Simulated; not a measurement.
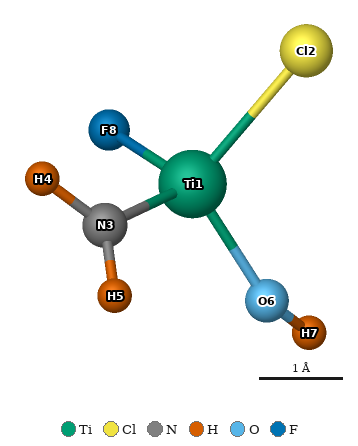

**Figure 1.** The starting structure (ball-and-stick view, seen at a tilt; atoms are numbered from 1 in the order of the input). Sticks mark near contacts. Bond lengths as drawn: Cl–Ti 2.22 Å, F–Ti 1.74 Å, H–N 1.02 Å, H–O 0.96 Å, N–Ti 1.84 Å and O–Ti 1.75 Å.

## TiNH3ClOF: molecular dynamics (part 1 of 6)

TiNH3ClOF, computed with RKS PBE0-D4/def2-SVP.

It belongs to a series of runs on one base structure; here: dynamics from the start. Figures and captions count atoms from 1; the log counts them from 0 in places.

### Input
```yaml
crystal:
  periodic: [false, false, false]
  atoms:
    - { symbol: Ti, position_ang: [0.02242, -0.077078, -0.032202] }
    - { symbol: Cl, position_ang: [0.011286, -0.083939, 2.18587] }
    - { symbol: "N", position_ang: [1.750766, 0.01827, -0.653258] }
    - { symbol: H, position_ang: [2.415863, -0.7507, -0.60871] }
    - { symbol: H, position_ang: [2.179443, 0.852117, -1.046691] }
    - { symbol: O, position_ang: [-0.818308, 1.332131, -0.640253] }
    - { symbol: H, position_ang: [-1.686536, 1.70824, -0.809359] }
    - { symbol: F, position_ang: [-0.676034, -1.58964, -0.546796] }
basis:
  gaussian: { orbitals: def2-SVP }
hamiltonian:
  xc: pbe0
  dispersion: d4
md:
  timestep: 0.5
  n_steps: 500
  ensemble: nvt_langevin
  temperature: 200.0
  initial_velocities: maxwell_boltzmann
  seed: 458143
  friction: 0.01
```

Machine: 4 threads of Arm Neoverse V2, 24 GiB of memory available, shared host.

Launch command:
```bash
dft run input.yaml --threads 4 --pin off --max-ram 5120MiB --backend cpu --events-out ev --progress --plain --runs-dir out
```

### Log
```
Engine: dft, aarch64-unknown-linux-gnu
Functional definition: PBE0
  parameter a = 0.25
  parameter kappa = 0.804
  parameter beta = 0.06672455060314922
  exchange = (1 - a)*pbe_x(kappa = kappa, mu = beta*pi^2/3) + a*exact_x
  correlation = pbe_c(beta = beta)
1173 factors; integrals over basis functions are off by at most 2.6e-4 eV
mean field evaluation 1: about -41905.7130 eV, gradient 8.4e1 eV
mean field evaluation 2: about -41659.1324 eV, gradient 3.8e2 eV
mean field evaluation 4: about -41917.7397 eV, gradient 2.4e1 eV
mean field evaluation 8: about -41919.0692 eV, gradient 6.5e-2 eV
mean field evaluation 16: about -41919.1098 eV, gradient 6.5e-5 eV
mean field -41919.10981318 eV, -1540.4988718414 hartree, gradient 6.5e-5 eV, S^2 0.000000; 0 other end points of the search recorded, 0 dependent functions left out
the calculation of the forces begins
reference -41919.10989403 eV, -1540.4988748125 hartree; 33, 33 occupied and 73, 73 virtual orbitals, 1173 factors
md step     0: t =     0.00 fs  T =   175.0 K  F+E_penalty+E_count = -41919.27084588 eV  E_kin = 0.180964 eV  (30 SCF iters)
these checks for a lower state are left out or cut short: starts, cluster_reference, orbital_swaps, neighbouring_geometries, increment
1173 factors; integrals over basis functions are off by at most 2.5e-4 eV
mean field -41919.10532583 eV, -1540.4987069342 hartree, gradient 9.9e-6 eV, S^2 0.000000; 0 other end points of the search recorded, 0 dependent functions left out
the calculation of the forces begins
reference -41919.10540676 eV, -1540.4987099084 hartree; 33, 33 occupied and 73, 73 virtual orbitals, 1173 factors
md step     1: t =     0.50 fs  T =   174.3 K  F+E_penalty+E_count = -41919.26667716 eV  E_kin = 0.180233 eV  (38 SCF iters)
[... from here on the SCF iterations and repeated set-up lines of each step are left out, up to the last step ...]
md step     2: t =     1.00 fs  T =   160.7 K  F+E_penalty+E_count = -41919.25548423 eV  E_kin = 0.166227 eV  (38 SCF iters)
md step     3: t =     1.50 fs  T =   146.5 K  F+E_penalty+E_count = -41919.24283603 eV  E_kin = 0.151498 eV  (29 SCF iters)
md step     4: t =     2.00 fs  T =   138.2 K  F+E_penalty+E_count = -41919.23487971 eV  E_kin = 0.142941 eV  (29 SCF iters)
md step     5: t =     2.50 fs  T =   137.7 K  F+E_penalty+E_count = -41919.23523987 eV  E_kin = 0.142363 eV  (28 SCF iters)
md step     6: t =     3.00 fs  T =   144.1 K  F+E_penalty+E_count = -41919.24267563 eV  E_kin = 0.149042 eV  (28 SCF iters)
md step     7: t =     3.50 fs  T =   150.1 K  F+E_penalty+E_count = -41919.25186749 eV  E_kin = 0.155212 eV  (28 SCF iters)
md step     8: t =     4.00 fs  T =   165.8 K  F+E_penalty+E_count = -41919.25778859 eV  E_kin = 0.171404 eV  (38 SCF iters)
md step     9: t =     4.50 fs  T =   163.6 K  F+E_penalty+E_count = -41919.25692700 eV  E_kin = 0.169159 eV  (38 SCF iters)
md step    10: t =     5.00 fs  T =   155.7 K  F+E_penalty+E_count = -41919.24848973 eV  E_kin = 0.161033 eV  (37 SCF iters)
md step    11: t =     5.50 fs  T =   143.7 K  F+E_penalty+E_count = -41919.23519915 eV  E_kin = 0.148578 eV  (37 SCF iters)
md step    12: t =     6.00 fs  T =   133.5 K  F+E_penalty+E_count = -41919.22216389 eV  E_kin = 0.138017 eV  (28 SCF iters)
md step    13: t =     6.50 fs  T =   119.5 K  F+E_penalty+E_count = -41919.21341386 eV  E_kin = 0.123565 eV  (28 SCF iters)
md step    14: t =     7.00 fs  T =   110.0 K  F+E_penalty+E_count = -41919.21065348 eV  E_kin = 0.113745 eV  (28 SCF iters)
md step    15: t =     7.50 fs  T =   103.3 K  F+E_penalty+E_count = -41919.21330253 eV  E_kin = 0.106824 eV  (27 SCF iters)
md step    16: t =     8.00 fs  T =   116.2 K  F+E_penalty+E_count = -41919.22040828 eV  E_kin = 0.120189 eV  (28 SCF iters)
md step    17: t =     8.50 fs  T =   125.5 K  F+E_penalty+E_count = -41919.22966758 eV  E_kin = 0.129735 eV  (28 SCF iters)
md step    18: t =     9.00 fs  T =   134.9 K  F+E_penalty+E_count = -41919.23528547 eV  E_kin = 0.139489 eV  (31 SCF iters)
md step    19: t =     9.50 fs  T =   133.7 K  F+E_penalty+E_count = -41919.23357633 eV  E_kin = 0.138299 eV  (37 SCF iters)
md step    20: t =    10.00 fs  T =   122.4 K  F+E_penalty+E_count = -41919.22389932 eV  E_kin = 0.126582 eV  (38 SCF iters)
md step    21: t =    10.50 fs  T =   107.2 K  F+E_penalty+E_count = -41919.20852163 eV  E_kin = 0.110896 eV  (29 SCF iters)
md step    22: t =    11.00 fs  T =    83.4 K  F+E_penalty+E_count = -41919.19469536 eV  E_kin = 0.086211 eV  (30 SCF iters)
md step    23: t =    11.50 fs  T =    86.0 K  F+E_penalty+E_count = -41919.19033435 eV  E_kin = 0.088953 eV  (29 SCF iters)
md step    24: t =    12.00 fs  T =    93.5 K  F+E_penalty+E_count = -41919.19675553 eV  E_kin = 0.096663 eV  (29 SCF iters)
md step    25: t =    12.50 fs  T =   113.5 K  F+E_penalty+E_count = -41919.21045362 eV  E_kin = 0.117346 eV  (29 SCF iters)
md step    26: t =    13.00 fs  T =   116.4 K  F+E_penalty+E_count = -41919.22210129 eV  E_kin = 0.120349 eV  (37 SCF iters)
md step    27: t =    13.50 fs  T =   115.4 K  F+E_penalty+E_count = -41919.22526881 eV  E_kin = 0.119292 eV  (37 SCF iters)
md step    28: t =    14.00 fs  T =   112.7 K  F+E_penalty+E_count = -41919.21998173 eV  E_kin = 0.116523 eV  (37 SCF iters)
md step    29: t =    14.50 fs  T =   100.0 K  F+E_penalty+E_count = -41919.20860489 eV  E_kin = 0.103413 eV  (29 SCF iters)
md step    30: t =    15.00 fs  T =    80.5 K  F+E_penalty+E_count = -41919.19654538 eV  E_kin = 0.083267 eV  (29 SCF iters)
md step    31: t =    15.50 fs  T =    85.2 K  F+E_penalty+E_count = -41919.18864148 eV  E_kin = 0.088071 eV  (29 SCF iters)
md step    32: t =    16.00 fs  T =    88.1 K  F+E_penalty+E_count = -41919.18818213 eV  E_kin = 0.091079 eV  (29 SCF iters)
md step    33: t =    16.50 fs  T =    94.5 K  F+E_penalty+E_count = -41919.19371087 eV  E_kin = 0.097716 eV  (29 SCF iters)
md step    34: t =    17.00 fs  T =    96.7 K  F+E_penalty+E_count = -41919.20251077 eV  E_kin = 0.100037 eV  (29 SCF iters)
md step    35: t =    17.50 fs  T =   105.8 K  F+E_penalty+E_count = -41919.21277404 eV  E_kin = 0.109359 eV  (30 SCF iters)
md step    36: t =    18.00 fs  T =   118.9 K  F+E_penalty+E_count = -41919.22000355 eV  E_kin = 0.122909 eV  (37 SCF iters)
md step    37: t =    18.50 fs  T =   128.1 K  F+E_penalty+E_count = -41919.21888181 eV  E_kin = 0.132467 eV  (37 SCF iters)
md step    38: t =    19.00 fs  T =   116.9 K  F+E_penalty+E_count = -41919.20772229 eV  E_kin = 0.120881 eV  (31 SCF iters)
md step    39: t =    19.50 fs  T =   106.3 K  F+E_penalty+E_count = -41919.19084606 eV  E_kin = 0.109933 eV  (29 SCF iters)
md step    40: t =    20.00 fs  T =    94.7 K  F+E_penalty+E_count = -41919.17554103 eV  E_kin = 0.097945 eV  (30 SCF iters)
md step    41: t =    20.50 fs  T =    85.8 K  F+E_penalty+E_count = -41919.17029638 eV  E_kin = 0.088765 eV  (29 SCF iters)
md step    42: t =    21.00 fs  T =    97.2 K  F+E_penalty+E_count = -41919.17767625 eV  E_kin = 0.100539 eV  (29 SCF iters)
md step    43: t =    21.50 fs  T =   114.2 K  F+E_penalty+E_count = -41919.19113361 eV  E_kin = 0.118102 eV  (29 SCF iters)
md step    44: t =    22.00 fs  T =   123.7 K  F+E_penalty+E_count = -41919.20323975 eV  E_kin = 0.127874 eV  (37 SCF iters)
md step    45: t =    22.50 fs  T =   125.2 K  F+E_penalty+E_count = -41919.20820358 eV  E_kin = 0.129460 eV  (37 SCF iters)
md step    46: t =    23.00 fs  T =   121.4 K  F+E_penalty+E_count = -41919.20388291 eV  E_kin = 0.125574 eV  (37 SCF iters)
md step    47: t =    23.50 fs  T =   112.5 K  F+E_penalty+E_count = -41919.19326862 eV  E_kin = 0.116310 eV  (37 SCF iters)
md step    48: t =    24.00 fs  T =    95.7 K  F+E_penalty+E_count = -41919.18110465 eV  E_kin = 0.098948 eV  (29 SCF iters)
md step    49: t =    24.50 fs  T =    85.5 K  F+E_penalty+E_count = -41919.17106595 eV  E_kin = 0.088411 eV  (29 SCF iters)
md step    50: t =    25.00 fs  T =    75.2 K  F+E_penalty+E_count = -41919.16484542 eV  E_kin = 0.077722 eV  (29 SCF iters)
md step    51: t =    25.50 fs  T =    74.9 K  F+E_penalty+E_count = -41919.16288940 eV  E_kin = 0.077450 eV  (29 SCF iters)
md step    52: t =    26.00 fs  T =    78.5 K  F+E_penalty+E_count = -41919.16438325 eV  E_kin = 0.081178 eV  (30 SCF iters)
md step    53: t =    26.50 fs  T =    82.9 K  F+E_penalty+E_count = -41919.16790429 eV  E_kin = 0.085688 eV  (30 SCF iters)
md step    54: t =    27.00 fs  T =    92.5 K  F+E_penalty+E_count = -41919.17196579 eV  E_kin = 0.095643 eV  (30 SCF iters)
md step    55: t =    27.50 fs  T =    90.6 K  F+E_penalty+E_count = -41919.17342729 eV  E_kin = 0.093721 eV  (30 SCF iters)
md step    56: t =    28.00 fs  T =    96.2 K  F+E_penalty+E_count = -41919.17006653 eV  E_kin = 0.099455 eV  (37 SCF iters)
md step    57: t =    28.50 fs  T =    98.0 K  F+E_penalty+E_count = -41919.16112713 eV  E_kin = 0.101340 eV  (37 SCF iters)
md step    58: t =    29.00 fs  T =    88.3 K  F+E_penalty+E_count = -41919.14866752 eV  E_kin = 0.091295 eV  (31 SCF iters)
md step    59: t =    29.50 fs  T =    88.8 K  F+E_penalty+E_count = -41919.13816441 eV  E_kin = 0.091832 eV  (29 SCF iters)
md step    60: t =    30.00 fs  T =    92.4 K  F+E_penalty+E_count = -41919.13370099 eV  E_kin = 0.095510 eV  (29 SCF iters)
md step    61: t =    30.50 fs  T =   102.4 K  F+E_penalty+E_count = -41919.13563071 eV  E_kin = 0.105910 eV  (29 SCF iters)
md step    62: t =    31.00 fs  T =   119.5 K  F+E_penalty+E_count = -41919.14320941 eV  E_kin = 0.123562 eV  (37 SCF iters)
md step    63: t =    31.50 fs  T =   125.5 K  F+E_penalty+E_count = -41919.15257430 eV  E_kin = 0.129744 eV  (37 SCF iters)
md step    64: t =    32.00 fs  T =   134.3 K  F+E_penalty+E_count = -41919.15747061 eV  E_kin = 0.138872 eV  (37 SCF iters)
md step    65: t =    32.50 fs  T =   131.6 K  F+E_penalty+E_count = -41919.15422384 eV  E_kin = 0.136036 eV  (37 SCF iters)
md step    66: t =    33.00 fs  T =   128.0 K  F+E_penalty+E_count = -41919.14235894 eV  E_kin = 0.132319 eV  (37 SCF iters)
md step    67: t =    33.50 fs  T =   108.7 K  F+E_penalty+E_count = -41919.12534413 eV  E_kin = 0.112434 eV  (37 SCF iters)
md step    68: t =    34.00 fs  T =    90.2 K  F+E_penalty+E_count = -41919.11093951 eV  E_kin = 0.093243 eV  (29 SCF iters)
md step    69: t =    34.50 fs  T =    80.4 K  F+E_penalty+E_count = -41919.10344670 eV  E_kin = 0.083148 eV  (29 SCF iters)
md step    70: t =    35.00 fs  T =    78.6 K  F+E_penalty+E_count = -41919.10433157 eV  E_kin = 0.081232 eV  (29 SCF iters)
md step    71: t =    35.50 fs  T =    84.2 K  F+E_penalty+E_count = -41919.11296366 eV  E_kin = 0.087097 eV  (29 SCF iters)
md step    72: t =    36.00 fs  T =   100.4 K  F+E_penalty+E_count = -41919.12584364 eV  E_kin = 0.103787 eV  (29 SCF iters)
md step    73: t =    36.50 fs  T =   105.8 K  F+E_penalty+E_count = -41919.13797984 eV  E_kin = 0.109395 eV  (37 SCF iters)
md step    74: t =    37.00 fs  T =   115.7 K  F+E_penalty+E_count = -41919.14462088 eV  E_kin = 0.119673 eV  (37 SCF iters)
md step    75: t =    37.50 fs  T =   115.7 K  F+E_penalty+E_count = -41919.14302471 eV  E_kin = 0.119632 eV  (37 SCF iters)
md step    76: t =    38.00 fs  T =    99.9 K  F+E_penalty+E_count = -41919.13319291 eV  E_kin = 0.103295 eV  (37 SCF iters)
md step    77: t =    38.50 fs  T =    79.6 K  F+E_penalty+E_count = -41919.11985977 eV  E_kin = 0.082310 eV  (32 SCF iters)
md step    78: t =    39.00 fs  T =    70.1 K  F+E_penalty+E_count = -41919.11060149 eV  E_kin = 0.072448 eV  (29 SCF iters)
md step    79: t =    39.50 fs  T =    72.2 K  F+E_penalty+E_count = -41919.11127271 eV  E_kin = 0.074679 eV  (29 SCF iters)
md step    80: t =    40.00 fs  T =    81.6 K  F+E_penalty+E_count = -41919.12189450 eV  E_kin = 0.084396 eV  (29 SCF iters)
md step    81: t =    40.50 fs  T =    93.1 K  F+E_penalty+E_count = -41919.13723557 eV  E_kin = 0.096246 eV  (37 SCF iters)
md step    82: t =    41.00 fs  T =   109.2 K  F+E_penalty+E_count = -41919.15151629 eV  E_kin = 0.112889 eV  (37 SCF iters)
md step    83: t =    41.50 fs  T =   126.9 K  F+E_penalty+E_count = -41919.15957186 eV  E_kin = 0.131176 eV  (37 SCF iters)
md step    84: t =    42.00 fs  T =   120.9 K  F+E_penalty+E_count = -41919.15887305 eV  E_kin = 0.125019 eV  (37 SCF iters)
md step    85: t =    42.50 fs  T =   121.1 K  F+E_penalty+E_count = -41919.15138436 eV  E_kin = 0.125232 eV  (37 SCF iters)
md step    86: t =    43.00 fs  T =   112.2 K  F+E_penalty+E_count = -41919.14115454 eV  E_kin = 0.116023 eV  (37 SCF iters)
md step    87: t =    43.50 fs  T =   104.9 K  F+E_penalty+E_count = -41919.13343469 eV  E_kin = 0.108498 eV  (37 SCF iters)
md step    88: t =    44.00 fs  T =   103.4 K  F+E_penalty+E_count = -41919.13221123 eV  E_kin = 0.106913 eV  (29 SCF iters)
md step    89: t =    44.50 fs  T =   109.2 K  F+E_penalty+E_count = -41919.13898259 eV  E_kin = 0.112948 eV  (29 SCF iters)
md step    90: t =    45.00 fs  T =   113.0 K  F+E_penalty+E_count = -41919.15151267 eV  E_kin = 0.116896 eV  (37 SCF iters)
md step    91: t =    45.50 fs  T =   136.2 K  F+E_penalty+E_count = -41919.16513080 eV  E_kin = 0.140866 eV  (37 SCF iters)
md step    92: t =    46.00 fs  T =   144.9 K  F+E_penalty+E_count = -41919.17439047 eV  E_kin = 0.149848 eV  (38 SCF iters)
md step    93: t =    46.50 fs  T =   142.3 K  F+E_penalty+E_count = -41919.17704314 eV  E_kin = 0.147124 eV  (38 SCF iters)
md step    94: t =    47.00 fs  T =   128.0 K  F+E_penalty+E_count = -41919.17380357 eV  E_kin = 0.132358 eV  (38 SCF iters)
md step    95: t =    47.50 fs  T =   127.1 K  F+E_penalty+E_count = -41919.16658828 eV  E_kin = 0.131441 eV  (38 SCF iters)
md step    96: t =    48.00 fs  T =   124.5 K  F+E_penalty+E_count = -41919.15947794 eV  E_kin = 0.128691 eV  (31 SCF iters)
md step    97: t =    48.50 fs  T =   125.1 K  F+E_penalty+E_count = -41919.15537830 eV  E_kin = 0.129381 eV  (38 SCF iters)
md step    98: t =    49.00 fs  T =   124.9 K  F+E_penalty+E_count = -41919.15564820 eV  E_kin = 0.129197 eV  (38 SCF iters)
md step    99: t =    49.50 fs  T =   131.7 K  F+E_penalty+E_count = -41919.16038352 eV  E_kin = 0.136172 eV  (38 SCF iters)
md step   100: t =    50.00 fs  T =   137.4 K  F+E_penalty+E_count = -41919.16713699 eV  E_kin = 0.142073 eV  (38 SCF iters)
md step   101: t =    50.50 fs  T =   158.5 K  F+E_penalty+E_count = -41919.17330241 eV  E_kin = 0.163859 eV  (38 SCF iters)
md step   102: t =    51.00 fs  T =   161.0 K  F+E_penalty+E_count = -41919.17600941 eV  E_kin = 0.166503 eV  (38 SCF iters)
md step   103: t =    51.50 fs  T =   167.1 K  F+E_penalty+E_count = -41919.17528103 eV  E_kin = 0.172816 eV  (38 SCF iters)
md step   104: t =    52.00 fs  T =   153.9 K  F+E_penalty+E_count = -41919.17295980 eV  E_kin = 0.159109 eV  (38 SCF iters)
md step   105: t =    52.50 fs  T =   147.5 K  F+E_penalty+E_count = -41919.17013288 eV  E_kin = 0.152533 eV  (37 SCF iters)
md step   106: t =    53.00 fs  T =   153.1 K  F+E_penalty+E_count = -41919.16706319 eV  E_kin = 0.158323 eV  (37 SCF iters)
md step   107: t =    53.50 fs  T =   150.4 K  F+E_penalty+E_count = -41919.16358712 eV  E_kin = 0.155485 eV  (37 SCF iters)
md step   108: t =    54.00 fs  T =   142.5 K  F+E_penalty+E_count = -41919.16123307 eV  E_kin = 0.147321 eV  (37 SCF iters)
md step   109: t =    54.50 fs  T =   149.7 K  F+E_penalty+E_count = -41919.16122458 eV  E_kin = 0.154754 eV  (37 SCF iters)
md step   110: t =    55.00 fs  T =   150.7 K  F+E_penalty+E_count = -41919.16402120 eV  E_kin = 0.155834 eV  (38 SCF iters)
md step   111: t =    55.50 fs  T =   149.2 K  F+E_penalty+E_count = -41919.16889230 eV  E_kin = 0.154247 eV  (38 SCF iters)
md step   112: t =    56.00 fs  T =   142.3 K  F+E_penalty+E_count = -41919.17479644 eV  E_kin = 0.147190 eV  (38 SCF iters)
md step   113: t =    56.50 fs  T =   160.1 K  F+E_penalty+E_count = -41919.17953340 eV  E_kin = 0.165528 eV  (31 SCF iters)
md step   114: t =    57.00 fs  T =   163.7 K  F+E_penalty+E_count = -41919.17844100 eV  E_kin = 0.169279 eV  (38 SCF iters)
md step   115: t =    57.50 fs  T =   156.2 K  F+E_penalty+E_count = -41919.17110277 eV  E_kin = 0.161562 eV  (38 SCF iters)
md step   116: t =    58.00 fs  T =   140.5 K  F+E_penalty+E_count = -41919.16063910 eV  E_kin = 0.145335 eV  (38 SCF iters)
md step   117: t =    58.50 fs  T =   135.0 K  F+E_penalty+E_count = -41919.15215642 eV  E_kin = 0.139580 eV  (38 SCF iters)
md step   118: t =    59.00 fs  T =   128.6 K  F+E_penalty+E_count = -41919.15127217 eV  E_kin = 0.133017 eV  (38 SCF iters)
md step   119: t =    59.50 fs  T =   140.6 K  F+E_penalty+E_count = -41919.15822251 eV  E_kin = 0.145346 eV  (38 SCF iters)
md step   120: t =    60.00 fs  T =   154.9 K  F+E_penalty+E_count = -41919.16869790 eV  E_kin = 0.160201 eV  (38 SCF iters)
md step   121: t =    60.50 fs  T =   166.3 K  F+E_penalty+E_count = -41919.17695283 eV  E_kin = 0.171941 eV  (38 SCF iters)
md step   122: t =    61.00 fs  T =   166.4 K  F+E_penalty+E_count = -41919.17956970 eV  E_kin = 0.172096 eV  (37 SCF iters)
md step   123: t =    61.50 fs  T =   163.0 K  F+E_penalty+E_count = -41919.17555643 eV  E_kin = 0.168535 eV  (37 SCF iters)
md step   124: t =    62.00 fs  T =   156.5 K  F+E_penalty+E_count = -41919.16708000 eV  E_kin = 0.161822 eV  (37 SCF iters)
md step   125: t =    62.50 fs  T =   162.2 K  F+E_penalty+E_count = -41919.15703130 eV  E_kin = 0.167701 eV  (37 SCF iters)
md step   126: t =    63.00 fs  T =   152.6 K  F+E_penalty+E_count = -41919.14881605 eV  E_kin = 0.157847 eV  (37 SCF iters)
md step   127: t =    63.50 fs  T =   147.4 K  F+E_penalty+E_count = -41919.14622751 eV  E_kin = 0.152459 eV  (37 SCF iters)
md step   128: t =    64.00 fs  T =   150.4 K  F+E_penalty+E_count = -41919.15252835 eV  E_kin = 0.155515 eV  (29 SCF iters)
md step   129: t =    64.50 fs  T =   174.2 K  F+E_penalty+E_count = -41919.16667463 eV  E_kin = 0.180113 eV  (37 SCF iters)
md step   130: t =    65.00 fs  T =   196.3 K  F+E_penalty+E_count = -41919.18331016 eV  E_kin = 0.203015 eV  (31 SCF iters)
md step   131: t =    65.50 fs  T =   211.2 K  F+E_penalty+E_count = -41919.19363654 eV  E_kin = 0.218428 eV  (37 SCF iters)
md step   132: t =    66.00 fs  T =   212.4 K  F+E_penalty+E_count = -41919.18988237 eV  E_kin = 0.219690 eV  (37 SCF iters)
md step   133: t =    66.50 fs  T =   207.8 K  F+E_penalty+E_count = -41919.17041339 eV  E_kin = 0.214927 eV  (37 SCF iters)
md step   134: t =    67.00 fs  T =   184.3 K  F+E_penalty+E_count = -41919.14250522 eV  E_kin = 0.190534 eV  (37 SCF iters)
md step   135: t =    67.50 fs  T =   163.8 K  F+E_penalty+E_count = -41919.11937850 eV  E_kin = 0.169421 eV  (37 SCF iters)
md step   136: t =    68.00 fs  T =   157.4 K  F+E_penalty+E_count = -41919.11082212 eV  E_kin = 0.162780 eV  (29 SCF iters)
md step   137: t =    68.50 fs  T =   180.9 K  F+E_penalty+E_count = -41919.11988715 eV  E_kin = 0.187100 eV  (37 SCF iters)
md step   138: t =    69.00 fs  T =   201.1 K  F+E_penalty+E_count = -41919.13983517 eV  E_kin = 0.207918 eV  (37 SCF iters)
md step   139: t =    69.50 fs  T =   234.6 K  F+E_penalty+E_count = -41919.15835783 eV  E_kin = 0.242590 eV  (37 SCF iters)
md step   140: t =    70.00 fs  T =   238.7 K  F+E_penalty+E_count = -41919.16383493 eV  E_kin = 0.246875 eV  (37 SCF iters)
md step   141: t =    70.50 fs  T =   228.0 K  F+E_penalty+E_count = -41919.15266314 eV  E_kin = 0.235801 eV  (37 SCF iters)
md step   142: t =    71.00 fs  T =   211.0 K  F+E_penalty+E_count = -41919.12832866 eV  E_kin = 0.218160 eV  (37 SCF iters)
md step   143: t =    71.50 fs  T =   184.5 K  F+E_penalty+E_count = -41919.09932805 eV  E_kin = 0.190797 eV  (37 SCF iters)
md step   144: t =    72.00 fs  T =   169.5 K  F+E_penalty+E_count = -41919.07532450 eV  E_kin = 0.175301 eV  (37 SCF iters)
md step   145: t =    72.50 fs  T =   176.5 K  F+E_penalty+E_count = -41919.06291367 eV  E_kin = 0.182489 eV  (29 SCF iters)
md step   146: t =    73.00 fs  T =   171.5 K  F+E_penalty+E_count = -41919.06678758 eV  E_kin = 0.177393 eV  (29 SCF iters)
md step   147: t =    73.50 fs  T =   197.3 K  F+E_penalty+E_count = -41919.08824722 eV  E_kin = 0.204009 eV  (37 SCF iters)
md step   148: t =    74.00 fs  T =   220.8 K  F+E_penalty+E_count = -41919.11749426 eV  E_kin = 0.228347 eV  (31 SCF iters)
md step   149: t =    74.50 fs  T =   229.4 K  F+E_penalty+E_count = -41919.13865220 eV  E_kin = 0.237258 eV  (37 SCF iters)
md step   150: t =    75.00 fs  T =   230.2 K  F+E_penalty+E_count = -41919.14211721 eV  E_kin = 0.238025 eV  (38 SCF iters)
```

The PBE0-D4/def2-SVP dynamics run behind this (8 atoms in its input) took 17 min of wall time on 4 threads of Arm Neoverse V2. The machine was shared, so the time is rough. The program was a development build.
